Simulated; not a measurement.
**A ladder of methods for AsF3 (arsenic trifluoride)**

AsF3 has 4 atoms, charge 0, and is taken as a singlet. SMILES: `F[As](F)F`. The coordinates come from a PBE0-D4/def2-TZVP relaxation.

```xyz
4

F    -0.4459    0.3956    1.3626
As   -0.4620   -0.4572   -0.1256
F     1.2040   -0.8659   -0.1127
F    -0.2962    0.9276   -1.1243
```

Quantity: the energy change with the As2–F4 bond stretched from 1.715 to 2.144 Å, in eV. The values are calculated.

| level | kind | program | value (eV) | less FCI/STO-3G | CPU time (all runs) |
| --- | --- | --- | --- | --- | --- |
| HF/STO-3G (restricted) | Hartree–Fock | unnamed code | 1.99 | +1.06 | 0.48 s |
| r2SCAN/STO-3G (restricted) | meta-GGA | unnamed code | 1.10 | +0.17 | 7.5 s |
| BHLYP/STO-3G (restricted) | global hybrid | unnamed code | 1.55 | +0.62 | 3.2 s |
| PBE0/STO-3G (restricted) | global hybrid | unnamed code | 1.26 | +0.33 | 3.1 s |
| CAM-B3LYP/STO-3G (restricted) | range-separated hybrid | unnamed code | 1.39 | +0.46 | 3.6 s |
| BCCD(T)/STO-3G (restricted) | coupled cluster or CI | unnamed code | 0.95 | +0.02 | 1.2 s |
| CCSDT/STO-3G (restricted) | coupled cluster or CI | unnamed code | 0.94 | +0.01 | 2 s |
| FCI/STO-3G | exact in the basis | unnamed code | 0.93 | 0.00 | 11 s |

FCI/STO-3G is exact within its basis and frozen core, so for wave-function methods in that basis the difference is their error; functionals converge differently with the basis, so for them it is only a difference. All-electron rows without a relativistic Hamiltonian named are non-relativistic. The first shape isn't each level's own minimum. The values span 0.93 to 1.99 eV. All rows use very small basis sets, so none should be taken for the real molecule's value. In the correlated wave-function rows the outer d shell of As is correlated, in sets not made for it. In so small a basis fixed costs decide the times, and correlated methods can beat functionals. Times are those of the runs behind each value, whatever else they computed, on shared processors: orders of magnitude only.

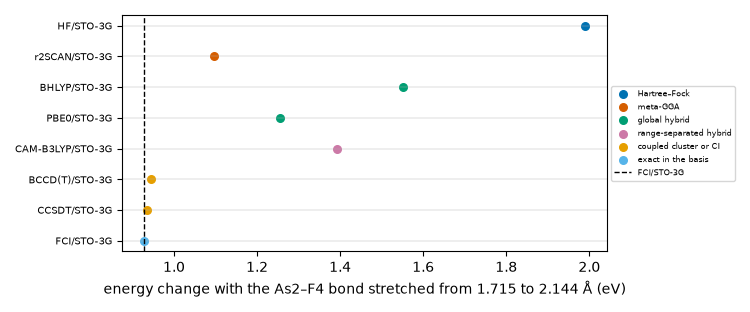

The values of the table, level by level.

Hardware for the timed runs behind this: one thread of Arm Neoverse V2. The hosts were shared, and the program was a development build.
